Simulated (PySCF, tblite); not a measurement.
# C3H3F3O2: changes of charge, part 2 of 3

tblite 0.8.0 and PySCF 2.14.0. Atoms count from 0. Earlier steps stand in the parts before.

## 10. Geometry optimisation at PBE0-D3(BJ)/ma-def2-SVP

This step treats C₃H₃F₃O₂+ (doublet), labelled `[O+]=COCC(F)(F)F` (the label fixes atoms and charge, not where charge and spin sit).

Job settings and geometry (Å):

```
{"job": {"xc": "PBE0", "basis": "ma-def2-SVP", "d3": "d3bj", "grid": 1, "kind": "geom"}, "charge": 1, "multiplicity": 2}
O      1.909718    -0.444583    -1.433096
C      1.847073    -0.533611    -0.257166
O      0.867516    -0.427956     0.600938
C     -0.473885    -0.476926     0.180880
C     -1.184114     0.848541     0.704289
F     -1.197588     0.882862     2.015943
F     -0.533366     1.895891     0.234932
F     -2.415764     0.837774     0.236164
H      2.783262    -0.755685     0.353583
H     -0.991509    -1.318197     0.664847
H     -0.594951    -0.500942    -0.910120
```

Log:

```text
step   0  E = -564.71544823  max force = 0.092345
step   1  E = -564.72810213  max force = 0.036356
step   2  E = -564.72919708  max force = 0.020221
step   3  E = -564.73028406  max force = 0.009022
step   4  E = -564.73060465  max force = 0.002834
step   5  E = -564.73073949  max force = 0.002688
step   6  E = -564.73129944  max force = 0.011083
step   7  E = -564.72947897  max force = 0.023239
step   8  E = -564.73161013  max force = 0.014838
step   9  E = -564.73207519  max force = 0.007826
step  10  E = -564.73227132  max force = 0.004759
step  11  E = -564.73229789  max force = 0.001548
step  12  E = -564.73232285  max force = 0.001354
step  13  E = -564.73232562  max force = 0.000530
step  14  E = -564.73233862  max force = 0.001150
step  15  E = -564.73234283  max force = 0.001331
step  16  E = -564.73234772  max force = 0.000813
step  17  E = -564.73234295  max force = 0.000491
step  18  E = -564.73233480  max force = 0.000860
step  19  E = -564.73233558  max force = 0.000661
step  20  E = -564.73233775  max force = 0.000187
optimisation converged
```

Wall time 6.1 min (1 thread of Arm Neoverse V1, shared host); peak memory 0.69 GiB.

Step by step: (the energy doesn't fall at every step)

| step | energy from step 0 (eV) | largest force component (eV/Å) |
| --- | --- | --- |
| 0 | 0.0000 | 4.7486 |
| 1 | -0.3443 | 1.8695 |
| 2 | -0.3741 | 1.0398 |
| 3 | -0.4037 | 0.4639 |
| 4 | -0.4124 | 0.1457 |
| 5 | -0.4161 | 0.1382 |
| 6 | -0.4313 | 0.5699 |
| 7 | -0.3818 | 1.1950 |
| 8 | -0.4398 | 0.7630 |
| 9 | -0.4524 | 0.4024 |
| 10 | -0.4578 | 0.2447 |
| 11 | -0.4585 | 0.0796 |
| 12 | -0.4592 | 0.0696 |
| 13 | -0.4593 | 0.0273 |
| 14 | -0.4596 | 0.0591 |
| 15 | -0.4597 | 0.0684 |
| 16 | -0.4599 | 0.0418 |
| 17 | -0.4597 | 0.0252 |
| 18 | -0.4595 | 0.0442 |
| 19 | -0.4595 | 0.0340 |
| 20 | -0.4596 | 0.0096 |

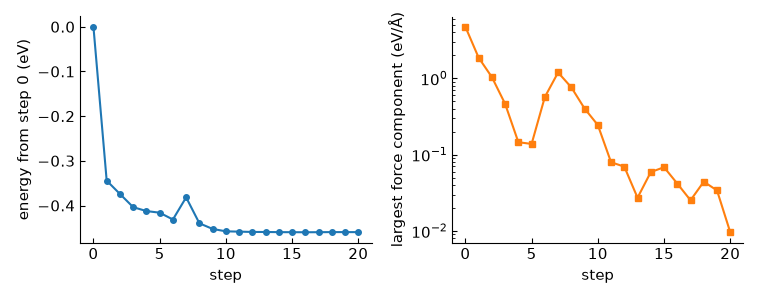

Energy and force, step by step.

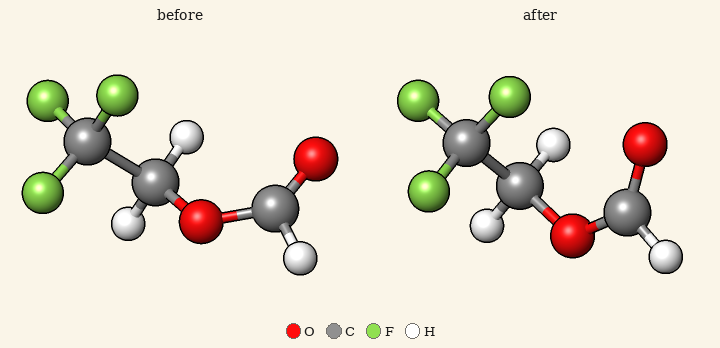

The geometry before (left) and after (right).

Distances of close pairs at the start and the end, largest changes first:

| bond | before (Å) | after (Å) | change (Å) |
| --- | --- | --- | --- |
| O0–C1 | 1.181 | 1.247 | +0.066 |
| C3–C4 | 1.592 | 1.528 | -0.065 |
| O2–C3 | 1.406 | 1.459 | +0.052 |
| C1–O2 | 1.307 | 1.262 | -0.045 |
| C4–F6 | 1.319 | 1.347 | +0.028 |
| C1–H8 | 1.140 | 1.117 | -0.023 |
| C4–F5 | 1.312 | 1.319 | +0.007 |
| C4–F7 | 1.318 | 1.312 | -0.006 |

The next job starts from the end point, and lists it.

| at the end point | value |
| --- | --- |
| point group (found at 0.08 Å tolerance) | C1 |
| rotational constants (GHz, main isotopes) | 3.859, 1.541, 1.401 |
| ⟨S²⟩ | 0.756 |

## 11. Harmonic vibrations (C₃H₃F₃O₂+ (doublet), [O+]=COCC(F)(F)F): PBE0-D3(BJ)/ma-def2-SVP

Job settings and geometry (Å):

```
{"job": {"xc": "PBE0", "basis": "ma-def2-SVP", "d3": "d3bj", "grid": 2, "kind": "hessian"}, "charge": 1, "multiplicity": 2}
O      1.785245     0.522339    -0.885145
C      1.771096    -0.351099     0.004882
O      0.762793    -0.901420     0.526735
C     -0.619898    -0.651913     0.133930
C     -1.052076     0.751420     0.555152
F     -0.875629     0.938457     1.848635
F     -0.291644     1.647922    -0.102999
F     -2.310683     0.928682     0.231710
H      2.781246    -0.673835     0.355925
H     -1.191615    -1.414108     0.676513
H     -0.716725    -0.777777    -0.954924
```

Log:

```text
coarse grid: 10552 points
cycle   1  E = -564.3354890427  dE =  1.945e+00  |g| = 8.063e-01  |ddm| = 2.676e+00
cycle   2  E = -563.5423447694  dE =  7.931e-01  |g| = 1.638e+00  |ddm| = 2.359e+00
cycle   3  E = -564.5918085253  dE = -1.049e+00  |g| = 3.191e-01  |ddm| = 1.760e+00
cycle   4  E = -564.6199290233  dE = -2.812e-02  |g| = 2.224e-01  |ddm| = 4.678e-01
cycle   5  E = -564.6405763976  dE = -2.065e-02  |g| = 6.052e-02  |ddm| = 2.079e-01
cycle   6  E = -564.6427298577  dE = -2.153e-03  |g| = 3.649e-02  |ddm| = 9.943e-02
cycle   7  E = -564.6439451205  dE = -1.215e-03  |g| = 1.374e-02  |ddm| = 8.010e-02
cycle   8  E = -564.6443044309  dE = -3.593e-04  |g| = 7.036e-03  |ddm| = 4.563e-02
cycle   9  E = -564.6445161175  dE = -2.117e-04  |g| = 5.992e-03  |ddm| = 3.417e-02
cycle  10  E = -564.6447036277  dE = -1.875e-04  |g| = 3.360e-03  |ddm| = 4.325e-02
cycle  11  E = -564.6447742514  dE = -7.062e-05  |g| = 2.526e-03  |ddm| = 3.269e-02
cycle  12  E = -564.6447874669  dE = -1.322e-05  |g| = 1.008e-03  |ddm| = 1.027e-02
cycle  13  E = -564.6447902237  dE = -2.757e-06  |g| = 5.656e-04  |ddm| = 5.487e-03
final grid: 106968 points
cycle  14  E = -564.7322746606  dE = -2.485e-05  |g| = 7.879e-03  |ddm| = 2.425e-02
cycle  15  E = -564.7322507219  dE =  2.394e-05  |g| = 1.147e-02  |ddm| = 1.447e-02
cycle  16  E = -564.7322978643  dE = -4.714e-05  |g| = 7.069e-04  |ddm| = 8.452e-03
cycle  17  E = -564.7322981360  dE = -2.717e-07  |g| = 2.830e-04  |ddm| = 9.080e-04
cycle  18  E = -564.7322982584  dE = -1.224e-07  |g| = 2.170e-04  |ddm| = 6.777e-04
cycle  19  E = -564.7322983448  dE = -8.633e-08  |g| = 1.108e-04  |ddm| = 5.380e-04
cycle  20  E = -564.7322984326  dE = -8.787e-08  |g| = 8.677e-05  |ddm| = 8.153e-04
cycle  21  E = -564.7322984768  dE = -4.417e-08  |g| = 4.501e-05  |ddm| = 6.973e-04
cycle  22  E = -564.7322984890  dE = -1.220e-08  |g| = 1.829e-05  |ddm| = 4.248e-04
cycle  23  E = -564.7322984905  dE = -1.475e-09  |g| = 1.033e-05  |ddm| = 1.515e-04
cycle  24  E = -564.7322984906  dE = -1.369e-10  |g| = 5.416e-06  |ddm| = 3.668e-05
cycle  25  E = -564.7322984906  dE = -2.206e-11  |g| = 2.373e-06  |ddm| = 1.176e-05
converged SCF energy = -564.7322984906

mode    cm-1
  1      19.7
  2     100.0
  3     176.5
  4     216.8
  5     337.9
  6     373.2
  7     418.6
  8     539.9
  9     551.4
 10     615.5
 11     695.7
 12     859.7
 13     903.6
 14     964.1
 15     974.2
 16    1176.2
 17    1204.6
 18    1261.5
 19    1278.1
 20    1332.6
 21    1372.9
 22    1418.2
 23    1445.7
 24    1605.5
 25    3003.1
 26    3122.4
 27    3223.6
ZPE 174.602  H(298)-E 196.898  G(298)-E 87.549 kJ/mol  S 366.76 J/(mol K)
```

Wall time 16 min (1 thread of Arm Neoverse V1, shared host); peak memory 2.5 GiB.

Zero-point energy 174.60 kJ/mol (xTB gave 158.15).

## 12. Single point (C3H3F3O2): wB97X-D3(BJ)/ma-def2-TZVP

Geometry: PBE0-D3(BJ)/ma-def2-SVP, that of another charge or spin state.

Settings changed since step 11:

```diff
@@ -1,2 +1,2 @@
-{"job": {"xc": "PBE0", "basis": "ma-def2-SVP", "d3": "d3bj", "grid": 2, "kind": "hessian"}, "charge": 1, "multiplicity": 2}
+{"job": {"kind": "sp", "xc": "wB97X", "basis": "ma-def2-TZVP", "d3": "d3bj", "grid": 2}, "charge": 0, "multiplicity": 1}
 O      1.785245     0.522339    -0.885145
```

Log:

```text
coarse grid: 10552 points
cycle   1  E = -566.0752730205  dE =  1.750e+00  |g| = 1.357e+00  |ddm| = 2.469e+00
cycle   2  E = -565.9175004103  dE =  1.578e-01  |g| = 1.762e+00  |ddm| = 1.964e+00
cycle   3  E = -566.4097372022  dE = -4.922e-01  |g| = 2.052e-01  |ddm| = 1.167e+00
cycle   4  E = -566.4159018378  dE = -6.165e-03  |g| = 8.739e-02  |ddm| = 1.495e-01
cycle   5  E = -566.4171870582  dE = -1.285e-03  |g| = 1.343e-02  |ddm| = 6.487e-02
cycle   6  E = -566.4172293541  dE = -4.230e-05  |g| = 4.429e-03  |ddm| = 1.753e-02
cycle   7  E = -566.4172356470  dE = -6.293e-06  |g| = 1.848e-03  |ddm| = 8.296e-03
final grid: 106968 points
cycle   8  E = -566.4249565331  dE = -8.434e-05  |g| = 8.992e-03  |ddm| = 4.355e-02
cycle   9  E = -566.4249565096  dE =  2.355e-08  |g| = 8.835e-03  |ddm| = 7.878e-03
cycle  10  E = -566.4249669469  dE = -1.044e-05  |g| = 7.617e-04  |ddm| = 4.030e-03
cycle  11  E = -566.4249670262  dE = -7.931e-08  |g| = 4.497e-04  |ddm| = 6.052e-04
cycle  12  E = -566.4249670593  dE = -3.310e-08  |g| = 1.177e-04  |ddm| = 4.001e-04
cycle  13  E = -566.4249670626  dE = -3.223e-09  |g| = 3.204e-05  |ddm| = 9.870e-05
converged SCF energy = -566.4249670626
```

Run time: 24 s. Hardware: 1 thread of Arm Neoverse V1, shared host; peak memory 1.3 GiB.

## 13. Single point (C₃H₃F₃O₂+ (doublet), [O+]=COCC(F)(F)F): wB97X-D3(BJ)/ma-def2-TZVP

Geometry: PBE0-D3(BJ)/ma-def2-SVP.

Settings changed since step 12:

```diff
@@ -1,2 +1,2 @@
-{"job": {"kind": "sp", "xc": "wB97X", "basis": "ma-def2-TZVP", "d3": "d3bj", "grid": 2}, "charge": 0, "multiplicity": 1}
+{"job": {"kind": "sp", "xc": "wB97X", "basis": "ma-def2-TZVP", "d3": "d3bj", "grid": 2}, "charge": 1, "multiplicity": 2}
 O      1.785245     0.522339    -0.885145
```

Log:

```text
final grid: 106968 points
cycle   1  E = -565.9180867407  dE =  9.803e-03  |g| = 5.930e-01  |ddm| = 7.477e-01
cycle   2  E = -565.8308510196  dE =  8.724e-02  |g| = 7.547e-01  |ddm| = 6.721e-01
cycle   3  E = -566.0349670468  dE = -2.041e-01  |g| = 6.919e-02  |ddm| = 4.216e-01
cycle   4  E = -566.0372316901  dE = -2.265e-03  |g| = 2.809e-02  |ddm| = 5.426e-02
cycle   5  E = -566.0379186429  dE = -6.870e-04  |g| = 1.353e-02  |ddm| = 2.797e-02
cycle   6  E = -566.0381326065  dE = -2.140e-04  |g| = 5.398e-03  |ddm| = 1.456e-02
cycle   7  E = -566.0382355758  dE = -1.030e-04  |g| = 1.878e-03  |ddm| = 1.744e-02
cycle   8  E = -566.0382445142  dE = -8.938e-06  |g| = 8.429e-04  |ddm| = 5.239e-03
cycle   9  E = -566.0382467402  dE = -2.226e-06  |g| = 4.818e-04  |ddm| = 2.482e-03
cycle  10  E = -566.0382475564  dE = -8.162e-07  |g| = 3.445e-04  |ddm| = 1.258e-03
cycle  11  E = -566.0382479973  dE = -4.410e-07  |g| = 2.815e-04  |ddm| = 7.733e-04
cycle  12  E = -566.0382483132  dE = -3.159e-07  |g| = 2.284e-04  |ddm| = 6.169e-04
cycle  13  E = -566.0382488080  dE = -4.947e-07  |g| = 1.435e-04  |ddm| = 1.280e-03
cycle  14  E = -566.0382490355  dE = -2.275e-07  |g| = 9.459e-05  |ddm| = 9.311e-04
cycle  15  E = -566.0382491268  dE = -9.133e-08  |g| = 5.002e-05  |ddm| = 7.593e-04
cycle  16  E = -566.0382491392  dE = -1.235e-08  |g| = 2.441e-05  |ddm| = 2.643e-04
cycle  17  E = -566.0382491410  dE = -1.853e-09  |g| = 1.358e-05  |ddm| = 8.803e-05
converged SCF energy = -566.0382491410
```

It took 66 s on 1 thread of Arm Neoverse V1, shared host; peak memory 1.5 GiB.

## 14. Single point (C₃H₃F₃O₂): wB97X-D3(BJ)/ma-def2-TZVP in acetonitrile

Geometry: PBE0-D3(BJ)/ma-def2-SVP.

Job settings and geometry (Å):

```
{"job": {"kind": "sp", "xc": "wB97X", "basis": "ma-def2-TZVP", "d3": "d3bj", "grid": 2, "solvent": "acetonitrile"}, "charge": 0, "multiplicity": 1}
O      1.714461    -0.488673    -1.399328
C      1.841938    -0.530296    -0.212209
O      0.842399    -0.543713     0.683079
C     -0.478594    -0.474700     0.197032
C     -1.130881     0.806304     0.679468
F     -1.176805     0.875881     2.010799
F     -0.481381     1.884837     0.239112
F     -2.386276     0.859535     0.223125
H      2.806565    -0.572324     0.329357
H     -1.048618    -1.325899     0.595096
H     -0.497266    -0.489126    -0.902410
```

Log:

```text
final grid: 106968 points
cycle   1  E = -566.4579647510  dE = -9.462e-04  |g| = 2.935e-02  |ddm| = 1.939e-01
cycle   2  E = -566.4579828825  dE = -1.813e-05  |g| = 3.363e-02  |ddm| = 4.848e-02
cycle   3  E = -566.4581668194  dE = -1.839e-04  |g| = 4.002e-03  |ddm| = 1.795e-02
cycle   4  E = -566.4581734220  dE = -6.603e-06  |g| = 2.331e-03  |ddm| = 1.079e-02
cycle   5  E = -566.4581747148  dE = -1.293e-06  |g| = 5.541e-04  |ddm| = 3.064e-03
cycle   6  E = -566.4581748109  dE = -9.604e-08  |g| = 1.116e-04  |ddm| = 8.702e-04
cycle   7  E = -566.4581748196  dE = -8.769e-09  |g| = 4.918e-05  |ddm| = 4.202e-04
converged SCF energy = -566.4581748196
```

Wall time 20 s (1 thread of Arm Neoverse V1, shared host); peak memory 1.5 GiB.

## 15. Single point (C₃H₃F₃O₂+ (doublet), [O+]=COCC(F)(F)F): wB97X-D3(BJ)/ma-def2-TZVP in acetonitrile

Geometry: PBE0-D3(BJ)/ma-def2-SVP.

Job settings and geometry (Å):

```
{"job": {"kind": "sp", "xc": "wB97X", "basis": "ma-def2-TZVP", "d3": "d3bj", "grid": 2, "solvent": "acetonitrile"}, "charge": 1, "multiplicity": 2}
O      1.785245     0.522339    -0.885145
C      1.771096    -0.351099     0.004882
O      0.762793    -0.901420     0.526735
C     -0.619898    -0.651913     0.133930
C     -1.052076     0.751420     0.555152
F     -0.875629     0.938457     1.848635
F     -0.291644     1.647922    -0.102999
F     -2.310683     0.928682     0.231710
H      2.781246    -0.673835     0.355925
H     -1.191615    -1.414108     0.676513
H     -0.716725    -0.777777    -0.954924
```

Log:

```text
final grid: 106968 points
cycle   1  E = -566.1422683313  dE = -2.279e-03  |g| = 2.221e-02  |ddm| = 2.102e-01
cycle   2  E = -566.1424549680  dE = -1.866e-04  |g| = 1.929e-02  |ddm| = 4.358e-02
cycle   3  E = -566.1425771501  dE = -1.222e-04  |g| = 3.630e-03  |ddm| = 1.122e-02
cycle   4  E = -566.1425960652  dE = -1.892e-05  |g| = 1.725e-03  |ddm| = 8.548e-03
cycle   5  E = -566.1426013323  dE = -5.267e-06  |g| = 1.063e-03  |ddm| = 2.782e-03
cycle   6  E = -566.1426041087  dE = -2.776e-06  |g| = 7.675e-04  |ddm| = 1.575e-03
cycle   7  E = -566.1426080735  dE = -3.965e-06  |g| = 5.434e-04  |ddm| = 2.842e-03
cycle   8  E = -566.1426109903  dE = -2.917e-06  |g| = 3.775e-04  |ddm| = 2.967e-03
cycle   9  E = -566.1426126084  dE = -1.618e-06  |g| = 2.429e-04  |ddm| = 2.705e-03
cycle  10  E = -566.1426130174  dE = -4.090e-07  |g| = 1.376e-04  |ddm| = 1.336e-03
cycle  11  E = -566.1426131360  dE = -1.186e-07  |g| = 6.549e-05  |ddm| = 7.765e-04
cycle  12  E = -566.1426131596  dE = -2.359e-08  |g| = 4.416e-05  |ddm| = 2.783e-04
cycle  13  E = -566.1426131663  dE = -6.674e-09  |g| = 2.522e-05  |ddm| = 1.384e-04
converged SCF energy = -566.1426131663
```

Wall time 54 s (1 thread of Arm Neoverse V1, shared host); peak memory 1.6 GiB.

## 16. Single point (C₃H₃F₃O₂− (doublet)): wB97X-D3(BJ)/ma-def2-TZVP

Geometry: PBE0-D3(BJ)/ma-def2-SVP, that of another charge or spin state.

Job settings and geometry (Å):

```
{"job": {"kind": "sp", "xc": "wB97X", "basis": "ma-def2-TZVP", "d3": "d3bj", "grid": 2}, "charge": -1, "multiplicity": 2}
O      1.714461    -0.488673    -1.399328
C      1.841938    -0.530296    -0.212209
O      0.842399    -0.543713     0.683079
C     -0.478594    -0.474700     0.197032
C     -1.130881     0.806304     0.679468
F     -1.176805     0.875881     2.010799
F     -0.481381     1.884837     0.239112
F     -2.386276     0.859535     0.223125
H      2.806565    -0.572324     0.329357
H     -1.048618    -1.325899     0.595096
H     -0.497266    -0.489126    -0.902410
```

Log:

```text
final grid: 106968 points
cycle   1  E = -566.4135799011  dE = -1.489e-03  |g| = 2.371e-02  |ddm| = 4.239e+00
cycle   2  E = -566.4137989034  dE = -2.190e-04  |g| = 2.345e-02  |ddm| = 1.377e+00
cycle   3  E = -566.4140356630  dE = -2.368e-04  |g| = 6.083e-03  |ddm| = 6.817e-01
cycle   4  E = -566.4141024561  dE = -6.679e-05  |g| = 2.752e-03  |ddm| = 1.196e+00
cycle   5  E = -566.4141970052  dE = -9.455e-05  |g| = 2.164e-03  |ddm| = 2.712e+00
cycle   6  E = -566.4142856818  dE = -8.868e-05  |g| = 1.352e-03  |ddm| = 4.170e+00
cycle   7  E = -566.4143272035  dE = -4.152e-05  |g| = 7.973e-04  |ddm| = 3.890e+00
cycle   8  E = -566.4143420752  dE = -1.487e-05  |g| = 5.001e-04  |ddm| = 2.767e+00
cycle   9  E = -566.4143475521  dE = -5.477e-06  |g| = 3.754e-04  |ddm| = 1.424e+00
cycle  10  E = -566.4143500428  dE = -2.491e-06  |g| = 2.744e-04  |ddm| = 6.530e-01
cycle  11  E = -566.4143518264  dE = -1.784e-06  |g| = 1.532e-04  |ddm| = 5.765e-01
cycle  12  E = -566.4143521588  dE = -3.324e-07  |g| = 1.153e-04  |ddm| = 9.372e-02
cycle  13  E = -566.4143523649  dE = -2.062e-07  |g| = 9.812e-05  |ddm| = 4.194e-02
cycle  14  E = -566.4143525510  dE = -1.861e-07  |g| = 7.773e-05  |ddm| = 5.041e-02
cycle  15  E = -566.4143526692  dE = -1.181e-07  |g| = 6.727e-05  |ddm| = 3.324e-02
cycle  16  E = -566.4143527883  dE = -1.192e-07  |g| = 5.602e-05  |ddm| = 3.924e-02
cycle  17  E = -566.4143528879  dE = -9.960e-08  |g| = 4.789e-05  |ddm| = 4.248e-02
cycle  18  E = -566.4143529803  dE = -9.233e-08  |g| = 3.423e-05  |ddm| = 4.903e-02
cycle  19  E = -566.4143530348  dE = -5.453e-08  |g| = 2.356e-05  |ddm| = 3.957e-02
cycle  20  E = -566.4143530512  dE = -1.640e-08  |g| = 1.836e-05  |ddm| = 3.255e-02
cycle  21  E = -566.4143530586  dE = -7.384e-09  |g| = 1.137e-05  |ddm| = 2.875e-02
converged SCF energy = -566.4143530586
```

Wall time 79 s (1 thread of Arm Neoverse V1, shared host); peak memory 1.6 GiB.

## 17. Single point (C₃H₃F₃O₂− (doublet)): wB97X-D3(BJ)/ma-def2-TZVP in acetonitrile

Geometry: PBE0-D3(BJ)/ma-def2-SVP, that of another charge or spin state.

Settings changed since step 16:

```diff
@@ -1,2 +1,2 @@
-{"job": {"kind": "sp", "xc": "wB97X", "basis": "ma-def2-TZVP", "d3": "d3bj", "grid": 2}, "charge": -1, "multiplicity": 2}
+{"job": {"kind": "sp", "xc": "wB97X", "basis": "ma-def2-TZVP", "d3": "d3bj", "grid": 2, "solvent": "acetonitrile"}, "charge": -1, "multiplicity": 2}
 O      1.714461    -0.488673    -1.399328
```

Log:

```text
final grid: 106968 points
cycle   1  E = -566.4651757588  dE = -3.454e-03  |g| = 2.523e-02  |ddm| = 1.272e+01
cycle   2  E = -566.4667877322  dE = -1.612e-03  |g| = 2.644e-02  |ddm| = 8.185e+00
cycle   3  E = -566.4676352206  dE = -8.475e-04  |g| = 1.127e-02  |ddm| = 2.800e+00
cycle   4  E = -566.4687836902  dE = -1.148e-03  |g| = 9.728e-03  |ddm| = 4.476e+00
cycle   5  E = -566.4703699187  dE = -1.586e-03  |g| = 9.147e-03  |ddm| = 5.188e+00
cycle   6  E = -566.4718754764  dE = -1.506e-03  |g| = 8.681e-03  |ddm| = 3.398e+00
cycle   7  E = -566.4725131715  dE = -6.377e-04  |g| = 8.413e-03  |ddm| = 7.215e-01
cycle   8  E = -566.4731843926  dE = -6.712e-04  |g| = 8.934e-03  |ddm| = 1.269e+00
cycle   9  E = -566.4717542226  dE =  1.430e-03  |g| = 8.066e-03  |ddm| = 2.641e+00
cycle  10  E = -566.4703978016  dE =  1.356e-03  |g| = 9.121e-03  |ddm| = 4.024e+00
cycle  11  E = -566.4700993771  dE =  2.984e-04  |g| = 9.709e-03  |ddm| = 8.107e-01
cycle  12  E = -566.4702697006  dE = -1.703e-04  |g| = 1.011e-02  |ddm| = 8.726e-01
cycle  13  E = -566.4700484690  dE =  2.212e-04  |g| = 7.463e-03  |ddm| = 3.334e+00
cycle  14  E = -566.4699669214  dE =  8.155e-05  |g| = 5.228e-03  |ddm| = 1.746e+00
cycle  15  E = -566.4699665307  dE =  3.907e-07  |g| = 6.795e-03  |ddm| = 7.449e-01
cycle  16  E = -566.4699209746  dE =  4.556e-05  |g| = 7.129e-03  |ddm| = 3.457e-01
cycle  17  E = -566.4701432547  dE = -2.223e-04  |g| = 3.187e-03  |ddm| = 1.338e+00
cycle  18  E = -566.4702398229  dE = -9.657e-05  |g| = 3.278e-03  |ddm| = 1.195e+00
cycle  19  E = -566.4703046982  dE = -6.488e-05  |g| = 2.983e-03  |ddm| = 7.017e-01
cycle  20  E = -566.4702724305  dE =  3.227e-05  |g| = 2.574e-03  |ddm| = 4.265e-01
cycle  21  E = -566.4703955390  dE = -1.231e-04  |g| = 2.576e-03  |ddm| = 1.377e+00
cycle  22  E = -566.4704086882  dE = -1.315e-05  |g| = 2.348e-03  |ddm| = 2.245e-01
cycle  23  E = -566.4703742947  dE =  3.439e-05  |g| = 2.105e-03  |ddm| = 4.637e-01
cycle  24  E = -566.4702159297  dE =  1.584e-04  |g| = 1.633e-03  |ddm| = 1.934e+00
cycle  25  E = -566.4702178927  dE = -1.963e-06  |g| = 1.640e-03  |ddm| = 7.708e-02
cycle  26  E = -566.4701440366  dE =  7.386e-05  |g| = 1.343e-03  |ddm| = 8.581e-01
cycle  27  E = -566.4700972650  dE =  4.677e-05  |g| = 1.119e-03  |ddm| = 5.943e-01
cycle  28  E = -566.4700573016  dE =  3.996e-05  |g| = 6.621e-04  |ddm| = 6.916e-01
cycle  29  E = -566.4700351895  dE =  2.211e-05  |g| = 4.838e-04  |ddm| = 8.291e-01
cycle  30  E = -566.4700288674  dE =  6.322e-06  |g| = 4.496e-04  |ddm| = 4.572e-01
cycle  31  E = -566.4700271060  dE =  1.761e-06  |g| = 4.912e-04  |ddm| = 1.434e-01
cycle  32  E = -566.4700287976  dE = -1.692e-06  |g| = 3.961e-04  |ddm| = 1.269e-01
cycle  33  E = -566.4700285515  dE =  2.461e-07  |g| = 2.842e-04  |ddm| = 1.555e-01
cycle  34  E = -566.4700285307  dE =  2.083e-08  |g| = 1.582e-04  |ddm| = 1.784e-01
cycle  35  E = -566.4700285790  dE = -4.828e-08  |g| = 8.614e-05  |ddm| = 1.389e-01
cycle  36  E = -566.4700286327  dE = -5.369e-08  |g| = 5.840e-05  |ddm| = 1.653e-02
cycle  37  E = -566.4700286793  dE = -4.658e-08  |g| = 5.023e-05  |ddm| = 2.682e-02
cycle  38  E = -566.4700287306  dE = -5.131e-08  |g| = 4.420e-05  |ddm| = 1.491e-02
cycle  39  E = -566.4700288103  dE = -7.972e-08  |g| = 3.816e-05  |ddm| = 3.018e-02
cycle  40  E = -566.4700288993  dE = -8.901e-08  |g| = 3.055e-05  |ddm| = 4.531e-02
cycle  41  E = -566.4700289360  dE = -3.675e-08  |g| = 2.161e-05  |ddm| = 5.764e-02
cycle  42  E = -566.4700289510  dE = -1.500e-08  |g| = 1.749e-05  |ddm| = 2.986e-02
cycle  43  E = -566.4700289535  dE = -2.434e-09  |g| = 1.438e-05  |ddm| = 2.067e-02
converged SCF energy = -566.4700289535
```

Run time: 2.6 min. Hardware: 1 thread of Arm Neoverse V1, shared host; peak memory 1.6 GiB.

(Continued in part 3 of 3.)
